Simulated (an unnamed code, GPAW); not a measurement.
# Ballistic transport through an Al chain with one Cu atom in line, from relaxation to T(E), part 2 of 3

How well does an Al chain with one Cu atom in line conduct once its atoms have relaxed, and how much do cheaper levels lose?

GPAW 26.7.0 and the unnamed code; unnamed-code plane waves; relaxation of the junction with the lead ends held (the session's first sound run).

So far. Step 2 (Relaxation): The relaxation lowered the energy of the cell by 0.171 eV.

## Step 3: Plane waves, PBE

Plane waves give the reference curve, free of the bias of atom-centred orbitals.

This step: unnamed-code plane waves; Landauer transmission by layers, zero bias (unnamed code).

The input, input.yaml:

```yaml
crystal:
  lattice:
    - [9.0, 0.0, 0.0]
    - [0.0, 9.0, 0.0]
    - [0.0, 0.0, 35.8478]
  atoms:
    - { symbol: Al, position: [0.5, 0.5, 0.0334748576] }
    - { symbol: Al, position: [0.5, 0.5, 0.1004245728] }
    - { symbol: Al, position: [0.5, 0.5, 0.167374288] }
    - { symbol: Al, position: [0.5, 0.5, 0.2343240031] }
    - { symbol: Al, position: [0.5, 0.5, 0.3012737183] }
    - { symbol: Al, position: [0.4270483809, 0.4218763606, 0.3654595772] }
    - { symbol: Al, position: [0.4925932523, 0.4901864806, 0.4334893627] }
    - { symbol: Cu, position: [0.5019864052, 0.4993450264, 0.500192367] }
    - { symbol: Al, position: [0.4938147642, 0.4913256548, 0.5669707751] }
    - { symbol: Al, position: [0.4256066289, 0.4211156303, 0.6346617422] }
    - { symbol: Al, position: [0.5, 0.5, 0.6987262817] }
    - { symbol: Al, position: [0.5, 0.5, 0.7656759969] }
    - { symbol: Al, position: [0.5, 0.5, 0.832625712] }
    - { symbol: Al, position: [0.5, 0.5, 0.8995754272] }
    - { symbol: Al, position: [0.5, 0.5, 0.9665251424] }
kpoints:
  mp_grid: { grid: [1, 1, 2] }
hamiltonian:
  xc: pbe
scf:
  occupations: { method: fermi_dirac, width: 0.1 }
output:
  transmission:
    leads: [[0, 1]]
    e_range: [-2, 2]
    de: 0.025
    kmesh: [1, 1]
    reduced_basis: true
  write_potential: true
  write_density: true
  volumetric_format: npy
```

Launch:

```console
$ dft run input.yaml --threads 4 --pin off --max-ram 8192MiB --backend cpu --events-out ev --progress --plain --runs-dir out
```

Numbers of over 12 decimals in the logs are rounded to 6 here.

The log of the run:

```text
[...]
Crystal: 15 atoms, lattice volume = 2903.672 Å³
Basis set: ecut = 420 eV, 56731 PW (Γ)
Bands: 46, of which v1, the nominal top of the filled ones, is band 31 counted from 1 (30 counted from 0)
Symmetry: 1 space group operations
[...]
k-points: 2
[...]
SCF iter   1: F=—  HF=-14122.875242 eV  |F-HF|=—  |Δ(HF+E_count)|=         —  Δρ=2.40e-3  dr2=2.59e0  ethr=1.77e-3  ⟨swp⟩=10.0  Hψ=487  notcnv=0
[...]
SCF iter  10: F=-14122.726465 eV  HF=-14122.726465 eV  |F-HF|=3.14e-8  |Δ(HF+E_count)|=   2.06e-9  Δρ=7.90e-7  dr2=4.47e-8  ethr=1.64e-10  ⟨swp⟩=7.0  Hψ=287  notcnv=0
SCF 1 converged in 10 iterations: F = -14122.726465 eV  dr2 = 4.47e-8
[...]
transmission: 45 of 270 steps passed
transmission: 90 of 270 steps passed
[...]
transmission: 270 of 270 steps passed
WARN: The output density's exchange-correlation potential varies sharply where the density is thin. Do not read a vacuum level from v_tot or v_xc, or from such a field of the output density. On a cell that repeats whose density bears no net charge and no dipole along the vacuum's axis use v_es (v_loc + v_h of the components); under efield.dipole_correction with no amplitude use v_es + v_field, which holds any externa [...]
SCF converged after 10 iterations
Free energy (F): -14122.726465 eV
[...]
Internal energy: -14122.037824 eV  (E = F + TS)
E sigma→0 (E₀):  -14122.382144 eV
Entropy (-TS):   -0.688641 eV (-45.909 meV/atom)
Fermi energy:    -2.979863 eV
[...]
--- Band table (eV) ---
  k-point 0: bands = [... 27 lower, -3.2519, -3.2267, -3.1021, -2.9280, -2.8600, -2.8309, -2.7500, -2.3495, ... 11 higher]
  k-point 1: bands = [... 27 lower, -3.2390, -3.1175, -3.0834, -3.0633, -2.9434, -2.6720, -2.6255, -2.5236, ... 11 higher]
--- Transmission ---
  basis      : 717 plane waves across, 45 finite elements along
  points     : 1, standing for a mesh of 1 x 1
  filling    : by the input's occupations and mesh, since the crystals that have channels conduct as metals do. If one of these is a semiconductor, that mesh has misplaced its level
  energies   : 161 from -2.000000 to 2.000000 eV about the Fermi level, 0.025000 eV apart; the leads are filled to 0.000000 eV, and channels, transmission and decay are at 0.000000 eV
  crystal 0  : Al1, at the sites [0, 1], period 2.4000 Å, over 24.00 Å; its Hamiltonian steps by up to 11.1 meV
    offset         : up to 0.0000 Å between an atom of the period and one for which it stands
    filled         : 19.2 meV over the level at which it is neutral
    channels       : 2.000000e0 a spin
    conductance    : 1.9131e14 S/m² at 300 K; may be off by some 0.0 % by where its bands' edges are placed, 0.0 % from the distance to neutral
  junction   : crystal 0 to crystal 0, 0.70 to 34.15 Å
    transmission   : 1.059074e0 a spin
    error estimate : 3.520620e-4 a spin from the reduction of the transverse basis, at the most 1.814743e-3 at -0.325000 eV
    conductance    : 1.0136e14 S/m² at 300 K (1.0136e14 on every other energy)
    error estimate : 0.0 % from the energy spacing and 0.0 % from band edges of the leads and from resonances (wavevectors taken as independent; lower de), 0.1 % from the reduction of the transverse basis, 1.1 % from the steps of its leads' Hamiltonians or their offsets (lay more layers), 0.9 % from the distance to neutral
    resistance     : 4.6390e-3 Ω µm² beyond half of each lead's own
```

The job ended after 61 s (4 threads of Arm Neoverse V1, shared host; peak memory 2.3 GiB; 3.2 min of CPU time).

Numbers from this step:

```
free energy                                             : -14122.7265 eV
lead level                                              : 0 eV from the Fermi level
transmission at the Fermi level (one spin)              : 1.059
open channels of the lead at the Fermi level (one spin) : 2
step of the potential along the lead                    : 11.1 meV
offset of the lead                                      : 0 Å
filling of the lead less its bulk value, in size        : 19.2 meV
conductance                                             : 1.060 G₀
```

One spin. The transmission, zone mean by energy, zero at the Fermi level:

```tsv
energy (eV)	transmission, zone mean
-2.000	9.6e-5
-1.800	0.219
-1.600	0.557
-1.400	0.977
-1.375	0.999
-1.200	0
-1.000	0
-0.800	0
-0.600	0
-0.400	0.428
-0.200	1.02
0.000	1.06
0.200	1.10
0.400	1.02
0.600	1.06
0.800	1.40
1.000	1.55
1.200	1.63
1.400	1.71
1.600	1.82
1.800	1.93
2.000	2.03
```

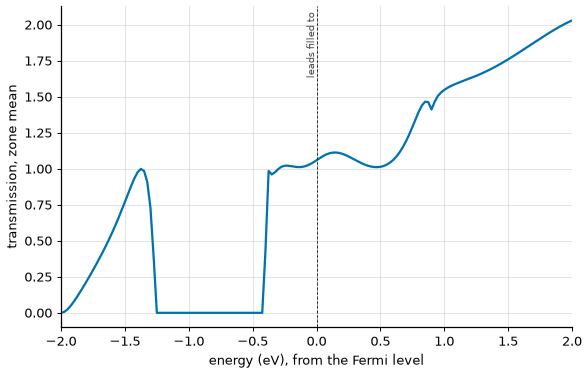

Transmission, zone mean, plotted against energy.

One spin. Table of open channels, zone mean by energy, zero at the Fermi level:

```tsv
energy (eV)	open channels, zone mean
-2.000	1
-1.500	1
-1.000	0
-0.500	0
0.000	2
0.500	2
1.000	3
1.500	3
2.000	3
```

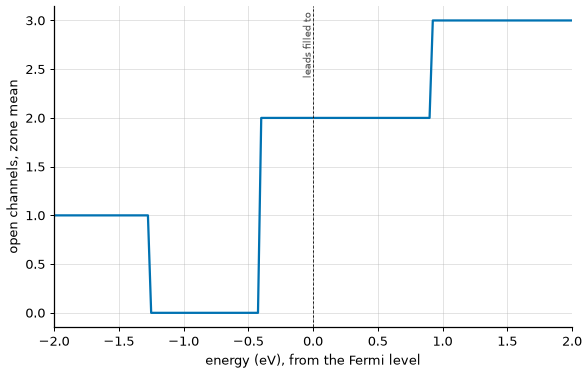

Open channels, zone mean against energy.

Crystal 0, spin -, k parallel (0, 0); distinct values, listed up to 1.5 1/Å. The Im kz of the slowest decaying states by energy, zero at the Fermi level:

```tsv
energy (eV)	decay 1 (Å⁻¹)	decay 2 (Å⁻¹)	decay 3 (Å⁻¹)	decay 4 (Å⁻¹)
-2.000	0.670	0.671	1.15	1.26
-1.500	0.556	0.556	1.09	1.21
-1.000	0.0804	0.410	0.411	1.03
-0.500	0.116	0.166	0.167	0.965
0.000	0.119	0.894	1.03	1.12
0.500	0.0926	0.817	0.966	1.06
1.000	0.732	0.896	0.994	1.08
1.500	0.636	0.819	0.925	1.02
2.000	0.521	0.734	0.851	0.950
```

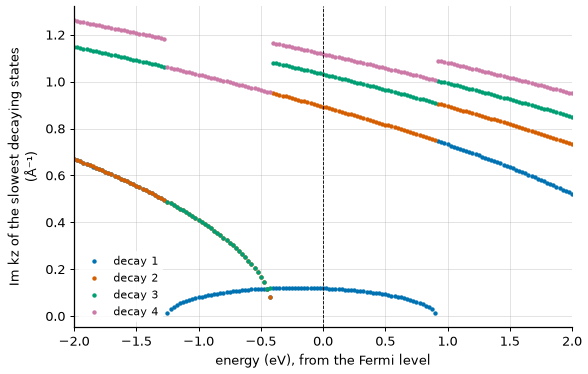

Im kz of the slowest decaying states, plotted against energy.

Crystal 0, spin -, k parallel (0, 0). Re kz of states that move upwards against energy, zero at the Fermi level:

```tsv
energy (eV)	channel 1 (Å⁻¹)	channel 2 (Å⁻¹)	channel 3 (Å⁻¹)
-2.000	1.13	-	-
-1.500	1.22	-	-
-1.000	-	-	-
-0.500	-	-	-
0.000	0.336	0.336	-
0.500	0.503	0.504	-
1.000	-1.26	0.628	0.628
1.500	-1.17	0.732	0.732
2.000	-1.11	0.822	0.822
```

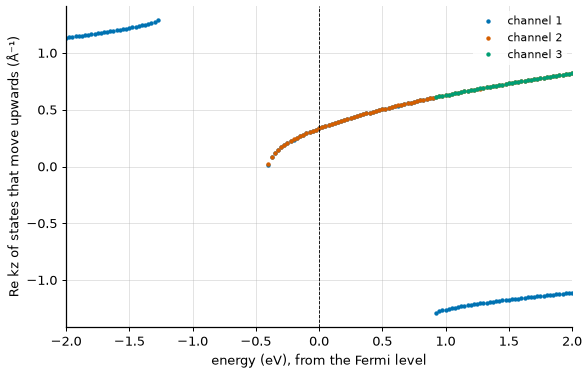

Re kz of states that move upwards against energy.

The electrostatic potential energy of an electron (with the applied field's), less the Fermi level, planar mean oscillates, so the rows of the table below give means over windows of 2.39 Å about each position, cut where the curve ends. Its maxima inside the range that stand out by 2 % of the span (Å: eV): 2.4: 3.83, 4.8: 3.83, 7.2: 3.81, 9.6: 3.79, 11.9: 3.69, 14.3: 3.56, 16.9: 3.63, 19.0: 3.63, 21.7: 3.55, 23.9: 3.69, 26.3: 3.79, 28.7: 3.81, 31.1: 3.83, 33.5: 3.83. Its first 14 minima: 1.2: 3.03, 3.6: 3.03, 6.0: 3.02, 8.4: 3.00, 10.8: 3.00, 13.1: 2.93, 15.5: 2.65, 17.9: 2.40, 20.3: 2.65, 22.7: 2.93, 25.1: 3.00, 27.5: 3.00, 29.9: 3.02, 32.3: 3.03.

Electrostatic potential energy of an electron (with the applied field's), less the Fermi level, planar mean against z; means over each step:

```tsv
z (Å)	electrostatic potential energy of an electron (with the applied field's), less the Fermi level, planar mean (eV)
1.20	3.37
3.58	3.37
5.97	3.36
8.36	3.34
10.75	3.32
13.14	3.23
15.53	3.03
17.92	3.08
20.31	3.03
22.70	3.23
25.09	3.32
27.48	3.34
29.87	3.36
32.26	3.37
34.65	3.34
```

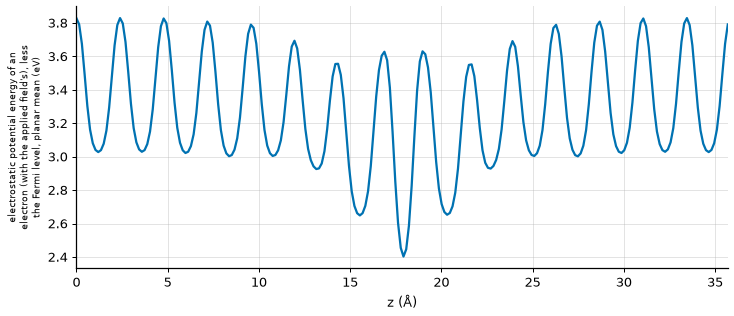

Electrostatic potential energy of an electron (with the applied field's), less the Fermi level, planar mean, plotted against z.

Table of valence density, planar mean by z:

```tsv
z (Å)	valence density, planar mean (e/Å³)
0	0.0176
2	0.0170
4	0.0142
6	0.0127
8	0.0140
10	0.0167
12	0.0184
14	0.0167
16	0.0135
18	0.305
20	0.0127
22	0.0166
24	0.0185
26	0.0171
28	0.0152
30	0.0129
32	0.0133
34	0.0161
```

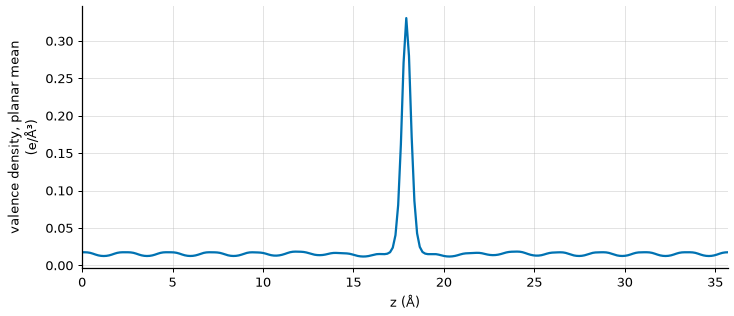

Valence density, planar mean, plotted against z.

T at the Fermi level is 1.06 of 2 open channels a spin.

## Step 4: GPAW, dzp

Localised orbitals split the wire into layers that couple to their neighbours alone, which is what the Green's function method needs; double zeta with polarisation is the usual level for numbers.

This step: GPAW LCAO, PAW setups; Landauer transmission from Green's functions with principal layers (ASE), zero bias (GPAW 26.7.0).

The input, run.py:

```python
import json
import numpy as np
from ase import Atoms
from ase.transport.calculators import TransportCalculator
from gpaw import GPAW, FermiDirac
from gpaw.lcao.tools import get_lcao_hamiltonian
from scipy.linalg import eigh

# The junction with lead layers at both ends, along the third cell vector
device = Atoms(
    ['Al', 'Al', 'Al', 'Al', 'Al', 'Al', 'Al', 'Cu', 'Al', 'Al', 'Al', 'Al', 'Al', 'Al', 'Al'],
    positions=[
        [4.50000, 4.50000, 1.20000],
        [4.50000, 4.50000, 3.60000],
        [4.50000, 4.50000, 6.00000],
        [4.50000, 4.50000, 8.40000],
        [4.50000, 4.50000, 10.80000],
        [3.84344, 3.79689, 13.10092],
        [4.43334, 4.41168, 15.53964],
        [4.51788, 4.49411, 17.93080],
        [4.44433, 4.42193, 20.32465],
        [3.83046, 3.79004, 22.75123],
        [4.50000, 4.50000, 25.04780],
        [4.50000, 4.50000, 27.44780],
        [4.50000, 4.50000, 29.84780],
        [4.50000, 4.50000, 32.24780],
        [4.50000, 4.50000, 34.64780]],
    cell=[[9.0, 0.0, 0.0], [0.0, 9.0, 0.0], [0.0, 0.0, 35.8478]],
    pbc=True)

# One principal layer of the lead: the first 4 atoms of the device
lead = Atoms(
    ['Al', 'Al', 'Al', 'Al'],
    positions=[
        [4.50000, 4.50000, 1.20000],
        [4.50000, 4.50000, 3.60000],
        [4.50000, 4.50000, 6.00000],
        [4.50000, 4.50000, 8.40000]],
    cell=[[9.0, 0.0, 0.0], [0.0, 9.0, 0.0], [0.0, 0.0, 9.6]],
    pbc=True)

settings = dict(mode='lcao', basis='dzp', xc='PBE', h=0.2,
                occupations=FermiDirac(0.1), maxiter=250,
                mixer=dict(beta=0.1, nmaxold=8, weight=100.0),
                convergence=dict(density=0.0001))
energies = np.arange(-2, 2 + 1e-9, 0.025)
eta = 0.0001
n1, n2 = 1, 1
# k and -k transmit alike, so half of the mesh across the current serves
mesh = [(i, j) for i in range(n1) for j in range(n2) if (i, j) <= (-i % n1, -j % n2)]
weights = np.array([1 if (i, j) == (-i % n1, -j % n2) else 2 for i, j in mesh]) / (n1 * n2)

# [... helper functions left out ...]
fermi_lead = ground_state(lead, (1, 1, 12), 'lead.txt')
fermi_device = ground_state(device, (1, 1, 2), 'device.txt')
# [... loop over the mesh left out, but for ...]
        # Shift the lead onto the potential of the device's first layer
        shift = ((H[:, 0, 0] - H0[:, 0, 0]) / S0[0, 0]).real.mean()
# [...]
kT = 8.617333e-5 * 300
bias = [0.1, 0.2, 0.5, 1.0, 1.5, 2.0]
# [... integrals and printing left out ...]
```

Launch:

```console
$ OMP_NUM_THREADS=1 OPENBLAS_NUM_THREADS=1 python run.py
```

The log of the run:

```text
basis functions: device 197, principal layer 52
Fermi level: lead -3.1259 eV, device -3.0115 eV; lead shifted by 0.0087 eV
largest coupling past the next layer 1.42e-15 eV, largest misfit of the first layer 0.024 eV
  E-E_F (eV)   T (one spin)  channels
    -2.000    8.8868e-02    1.0000
    -1.975    3.6178e-02    1.0000
    -1.950    8.0628e-03    1.0000
    -1.925    3.6784e-06    1.0000
    -1.900    7.1826e-03    1.0000
    -1.875    2.5418e-02    1.0000
    -1.850    5.1609e-02    1.0000
    -1.825    8.6228e-02    1.0000
    -1.800    1.1392e-01    1.0000
    -1.775    1.5238e-01    1.0000
    -1.750    1.9188e-01    1.0000
    -1.725    2.3288e-01    1.0000
    -1.700    2.7540e-01    1.0000
    -1.675    3.1956e-01    1.0000
    -1.650    3.6557e-01    1.0000
    -1.625    4.1368e-01    1.0000
[...]
1.825    1.4256e+00    3.0000
     1.850    1.4346e+00    3.0000
     1.875    1.4435e+00    3.0000
     1.900    1.4523e+00    3.0000
     1.925    1.4611e+00    3.0000
     1.950    1.4697e+00    3.0000
     1.975    1.4781e+00    3.0000
     2.000    1.4864e+00    3.0000
conductance at 300 K: 1.0149 G0 a cell; thermopower -1.73 uV/K
current from the zero-bias T(E) at 0.1 V: 7.8658 uA
current from the zero-bias T(E) at 0.2 V: 15.741 uA
current from the zero-bias T(E) at 0.5 V: 39.294 uA
current from the zero-bias T(E) at 1.0 V: 66.726 uA
current from the zero-bias T(E) at 1.5 V: 84.212 uA
current from the zero-bias T(E) at 2.0 V: 107.58 uA
```

This step gave:

- conductance: 1.015 G₀
- thermopower: -1.730 μV/K
- largest coupling past the next principal layer: 1.42e-15 eV
- largest misfit of the first principal layer: 0.02358 eV
- shift that aligns the lead: 0.008748 eV
- basis functions of the junction: 197
- basis functions of a principal layer: 52
- transmission at the Fermi level (one spin): 1.014

One spin. The transmission, zone mean by energy, zero at the Fermi level:

```tsv
energy (eV)	transmission, zone mean
-2.0000	0.0889
-1.7500	0.192
-1.5000	0.697
-1.3750	0.994
-1.2500	1.5e-7
-1.0000	5.8e-9
-0.7500	3.6e-10
-0.5000	7.2e-11
-0.2500	1.01
0.0000	1.01
0.1250	1.04
0.2500	0.998
0.5000	0.863
0.7500	0.994
1.0000	1.33
1.2500	1.29
1.5000	1.32
1.7500	1.40
2.0000	1.49
```

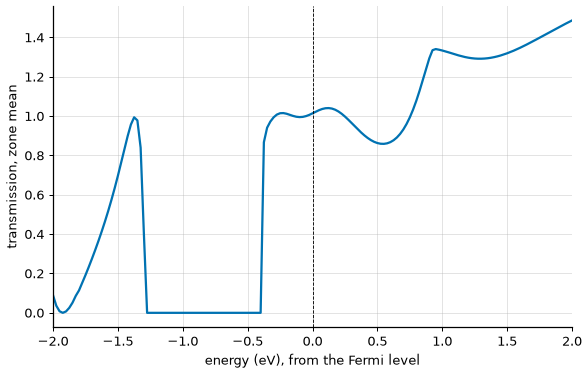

Transmission, zone mean against energy.

Crossings of the lead's bands, unfolded to its shortest repeat. The open channels, zone mean by energy, zero at the Fermi level:

```tsv
energy (eV)	open channels, zone mean
-2.000	1
-1.800	1
-1.600	1
-1.400	1
-1.200	0
-1.000	0
-0.800	0
-0.600	0
-0.400	0
-0.200	2
0.000	2
0.200	2
0.400	2
0.600	2
0.800	2
1.000	3
1.200	3
1.400	3
1.600	3
1.800	3
2.000	3
```

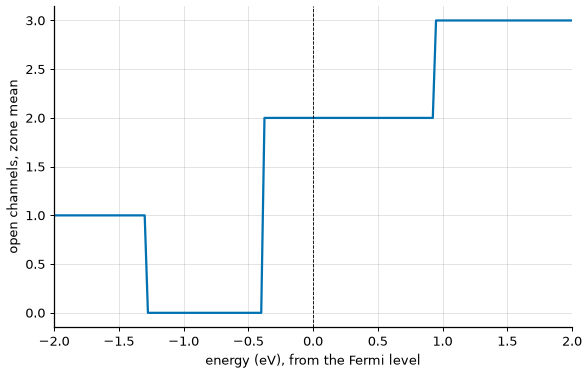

Open channels, zone mean against energy.

Not self-consistent under bias; the bias window is split evenly. Table of current through one cell, from the zero-bias transmission by bias:

```tsv
bias (V)	current through one cell, from the zero-bias transmission (μA)
0.100	7.87
0.200	15.7
0.500	39.3
1.000	66.7
1.500	84.2
2.000	108
```

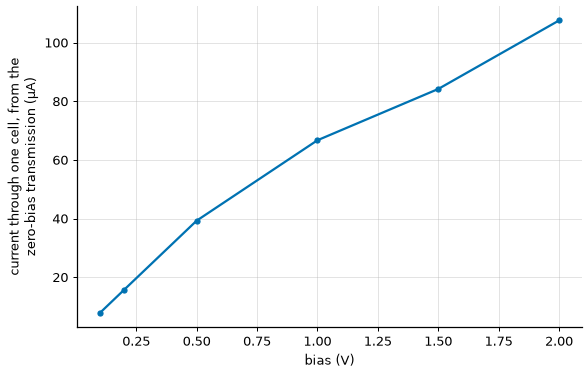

Current through one cell, from the zero-bias transmission, plotted against bias.

The transmission of the three most open eigenchannels by energy, zero at the Fermi level:

```tsv
energy (eV)	channel 1	channel 2	channel 3
-2.0000	0.0889	0	0
-1.7500	0.192	0	0
-1.5000	0.697	0	0
-1.2500	1.5e-7	0	0
-1.0000	5.8e-9	0	0
-0.7500	3.6e-10	0	0
-0.5000	7.2e-11	0	0
-0.2500	0.993	0.0216	0
0.0000	0.762	0.252	0
0.2500	0.549	0.449	0
0.5000	0.479	0.384	5.0e-12
0.7500	0.652	0.342	1.4e-10
1.0000	0.946	0.350	0.0380
1.2500	0.811	0.386	0.0962
1.5000	0.733	0.443	0.144
1.7500	0.676	0.502	0.221
2.0000	0.600	0.532	0.354
```

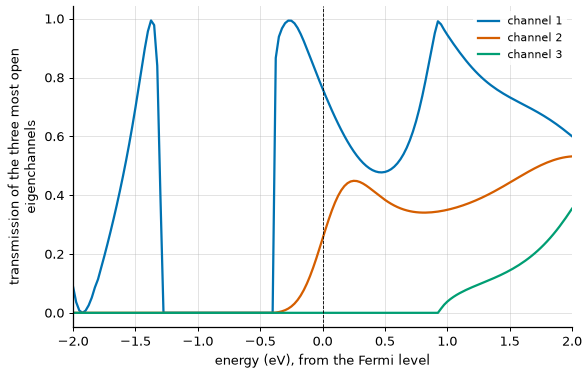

Transmission of the three most open eigenchannels, plotted against energy.

At the Fermi level T is 1.01 against 1.06 in plane waves. Couplings past the next layer reach 1.4e-15 eV, small enough to drop; the matrix elements of the cell's first layer differ from the bulk lead's by up to 0.024 eV. That layer keeps its own values in the calculation, and only beyond it is the lead taken as perfect. The Fermi levels of lead and junction count from different zeros of potential, one for each periodic cell; with both set to zero, the small remaining shift is what aligns them. By hand: G = 1.015 × 77.48 μS = 78.6 μS, a resistance of 12.7 kΩ; at 0.1 V a linear junction would pass 7.86 μA, and the integral over the bias window gives 7.87 μA. Mott's formula, S = -(π²/3)(k_B²T/e) d ln T/dE, has the prefactor 7.33 μV/K·eV at 300 K; T = 1.006 at -0.025 eV and 1.022 at 0.025 eV give a slope of 0.317 per eV and S = -2.32 μV/K, beside -1.73 μV/K from the thermal integral, which interpolates the same grid.

(Part 2 of 3 ends here.)

[Logs are printed without paths, hosts, clocks, repeated set-up lines and the standing remarks that a program may print on its own settings, such as how far it seeks lower states.]

[Hosts, paths, dates, database ids (printed as entryN), source tags and the programs' standing remarks are cut or masked in the printed files.]
